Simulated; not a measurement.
# Atomic motion in the optical modes of TiO₂

TiO₂ in the trigonal space group P3̄m1; a = 2.977 Å and c = 4.634 Å. Drawn are three of the zone-centre modes. The arrows give direction and relative size of each atom's displacement. Modes computed with PBE+D4 by linear response (a plane-wave cutoff of 420 eV and 9 × 9 × 6 k-points), at the computed lattice constants.

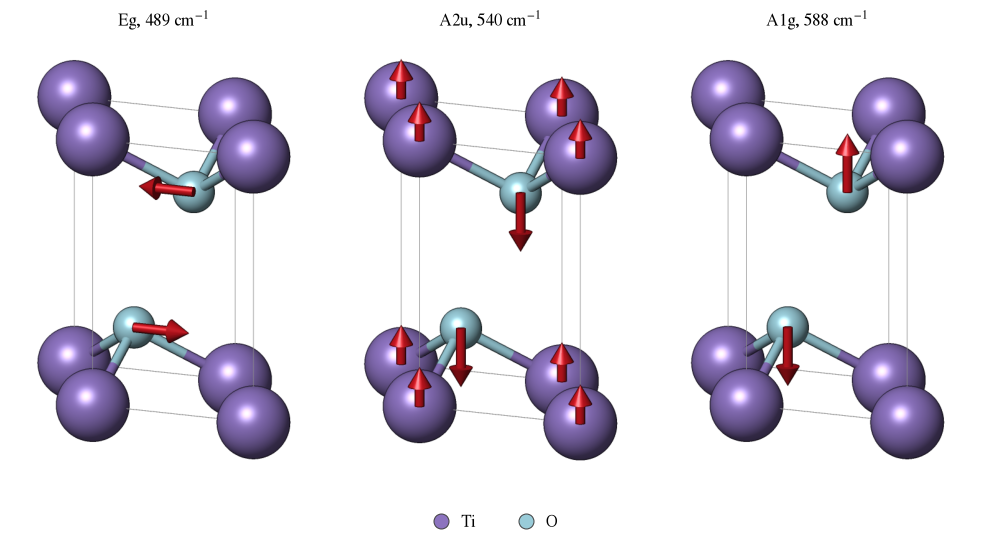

The Eg mode at 489 cm⁻¹ is twofold, so the motion can also point elsewhere; in it the Ti atom stays at rest and the O atoms move. It absorbs no infrared light. The A2u mode at 540 cm⁻¹: O has 60 % of the kinetic energy. It absorbs infrared light. The A1g mode at 588 cm⁻¹: the Ti atom stays at rest and the O atoms move. It absorbs no infrared light.

The structure was drawn up for calculations; no measured crystal of this kind stands behind it.

Measured cost: 31 s on 2 threads of Intel Xeon 6975P-C (Granite Rapids), shared host (DFPT phonons, PBE+D4, TiO2, 3 atoms, k-mesh 9×9×6, cutoff 420 eV).
